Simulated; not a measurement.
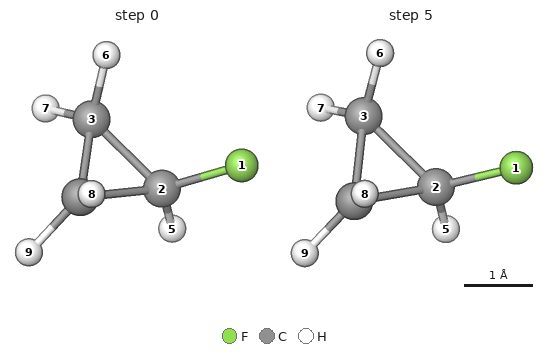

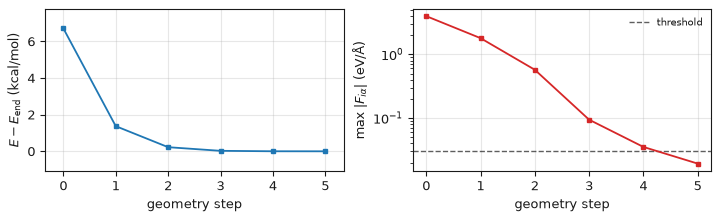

First and last geometry of a relaxation of C$_{3}$H$_{5}$F (coarse preliminary run), with the history of the run. The picture is a ball-and-stick view, seen from a free direction.

The start comes from a force field.

Level of theory: RKS PBE-D4/def2-SVP.

The input:
```yaml
crystal:
  periodic: [false, false, false]
  atoms:
    - {symbol: F, position_ang: [-0.531600, -0.489000, -1.788200]}
    - {symbol: C, position_ang: [-0.393100, 0.322800, -0.669300]}
    - {symbol: C, position_ang: [0.827300, 0.089600, 0.103600]}
    - {symbol: C, position_ang: [-0.395900, -0.358700, 0.649200]}
    - {symbol: H, position_ang: [-0.780700, 1.315200, -0.811400]}
    - {symbol: H, position_ang: [1.546000, -0.647500, -0.255100]}
    - {symbol: H, position_ang: [1.359400, 0.944200, 0.589800]}
    - {symbol: H, position_ang: [-0.646800, -1.413900, 0.637600]}
    - {symbol: H, position_ang: [-0.896000, 0.191100, 1.526600]}
basis:
  gaussian: {orbitals: def2-SVP}
hamiltonian: {xc: pbe, dispersion: d4}
relax: {f_tol: 0.03, max_steps: 200}
```

Q: What do the curves and the structures tell?

A: It converged. The atom that moves furthest after the best rigid fit is C4 (0.063 Å). Largest moves by element: C 0.063 Å, H 0.049 Å, F 0.038 Å. Some distances before and after: C3–C4 1.412 → 1.523 Å, C4–H9 1.150 → 1.101 Å, C2–C3 1.463 → 1.499 Å, C2–H5 1.075 → 1.105 Å. Among the angles between lasting bonds that change: H6–C3–H7 110.3° → 114.9°, C3–C2–C4 57.3° → 61.1°, C3–C4–H8 120.3° → 116.9°. After 5 geometry steps the energy has fallen by 6.71 kcal/mol. Largest force component: 4 eV/Å at the start, 0.019 eV/Å at the end. The run took roughly 15 core-seconds on a shared host.
